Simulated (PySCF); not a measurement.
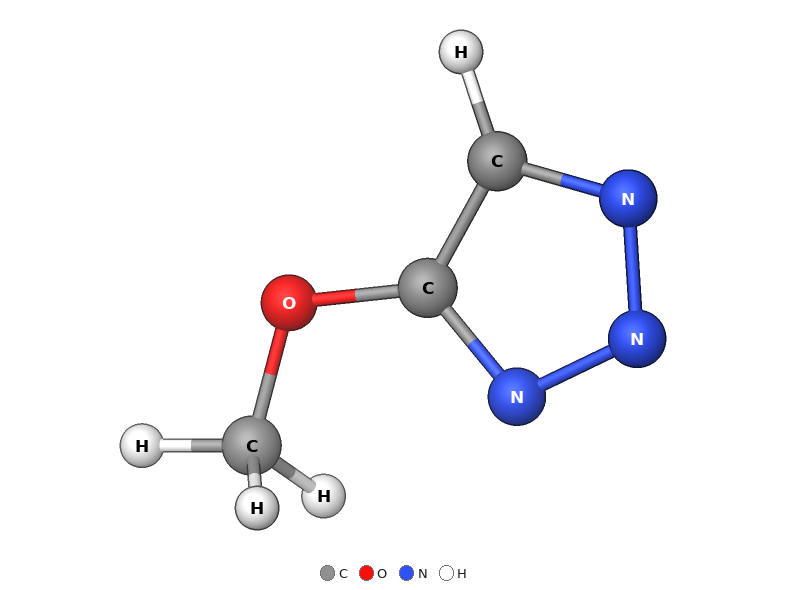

Charge −1, singlet. The computed structure is the end point of a GFN2-xTB optimisation. No frequency run is at hand to confirm it as a minimum. Method: B3LYP/def2-SVPD, gas phase (PySCF 2.14.0).

Predict the main results.

The species is C₃H₄N₃O⁻ (`COc1c[n-]nn1`).
- HOMO energy (Kohn–Sham orbital): −0.97 eV
- mean static polarisability: 66.5 bohr³

Time and hardware: the TDDFT B3LYP/def2-SVPD run behind this (11 atoms in its input) needed 19 s of wall time on one thread of Arm Neoverse V1, with a peak memory of 0.66 GiB. The host was shared with other jobs, which can slow a run.
